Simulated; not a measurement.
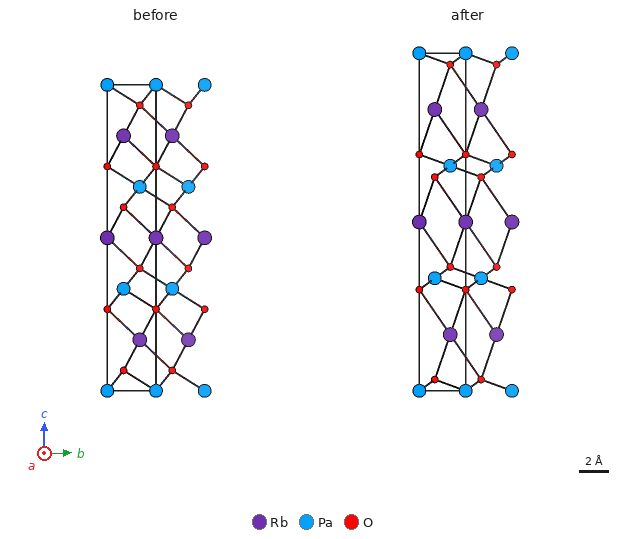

The structure of crystalline RbPaO2 (built on the NaFeO2 type) (coarse preliminary run) before (left) and after (right) a relaxation, at one scale.

A ball-and-stick model of the conventional cell (3 times the calculation's cell), repeated 1 × 2 × 1 with one cell outlined, seen along the a axis. Lengths and directions refer to the drawn axes.

Computed with an electronic-structure code, DFT LDA, scalar-relativistic, plane waves, PAW. Set-up: plane-wave cutoff 420 eV; k-point mesh 6 × 6 × 6; occupations gaussian; smearing width 0.05 eV; collinear spin; cell relaxed at fixed volume; force threshold 0.04 eV/Å; at most 40 steps.

### Summarise the run.

The largest moves relative to the cell, 0.78 Å, are those of O atoms. Pa and Rb stay in place. The drawn cell changes at constant volume: a = b 3.912 → 3.725 Å (−4.8 %), c 21.305 → 23.507 Å (+10.3 %). Among the contacts that change: O–Rb 3.106 → 3.800 Å, O–Pa 2.668 → 2.289 Å. Among the angles between lasting bonds that change: O–Pa–O 85.7° → 71.1°, O–Pa–O 94.3° → 108.9°, Pa–O–Pa 94.3° → 108.9°. The space group stays R-3m (No. 166). Over 6 accepted moves (8 points after the start) the energy falls by 2.177 eV per cell of the calculation. The largest force component goes from 2.1 to 0.0052 eV/Å. The pressure goes from −19.90 to −2.80 GPa. The SCF was repeated twice at an unchanged geometry on a basis and grid sized afresh for the cell, which shifted the energy by 21.3 meV per cell of the calculation at most.

Timing: the LDA fixed-volume relaxation behind this (4 atoms in its input) needed 51 s of wall time on 4 threads of Arm Neoverse N1, with a peak memory of 0.5 GiB. Command: `dft run input.yaml --threads 4 --pin off --max-ram 4096MiB --backend cpu --events-out ev --progress --plain --runs-dir out`. The host was shared, so the time is rough. The program was a development build.
